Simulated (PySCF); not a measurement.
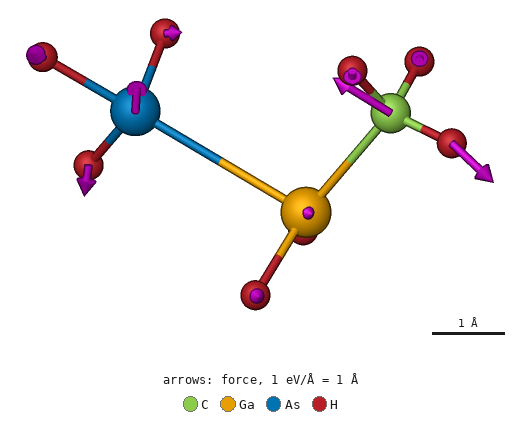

Starting geometry of CH8AsGa with the computed forces as purple arrows. The picture is a ball-and-stick view, seen at a tilt.

The start comes from GFN2-xTB. Its atoms were then displaced at random by about 0.01 Å.

Level of theory: PBE0-D3(BJ)/def2-SVP geometry optimisation, gas phase (PySCF 2.14.0, density-fitted response routines). 

Is this structure relaxed? If not, where do the atoms go?

Answer. It isn't relaxed: the largest force vector, on the C atom, is 0.98 eV/Å. The final displacements have little in common with the starting forces (cosine between the two patterns 0.16). The energy falls by 0.255 eV in 15 geometry steps. The atom that moves furthest after the best rigid fit is an H atom (0.79 Å). Largest moves by element: H 0.79 Å, As 0.37 Å, C 0.16 Å, Ga 0.07 Å. Among the contacts that change: As–Ga 2.800 → 2.675 Å, C–H 1.080 → 1.103 Å, C–H 1.113 → 1.101 Å, As–H 1.501 → 1.512 Å. Bond angles that change, for instance: Ga–As–H 161.0° → 120.8°, Ga–As–H 103.9° → 121.1°, Ga–As–H 104.1° → 119.3°. Among other motions, groups turn about C–Ga by about 20°.

The PBE0-D3(BJ)/def2-SVP geometry optimisation behind this (11 atoms in its input) needed 85 s on one thread of Arm Neoverse V2, with a peak memory of 0.49 GiB. The host was shared with other jobs, which can slow a run.
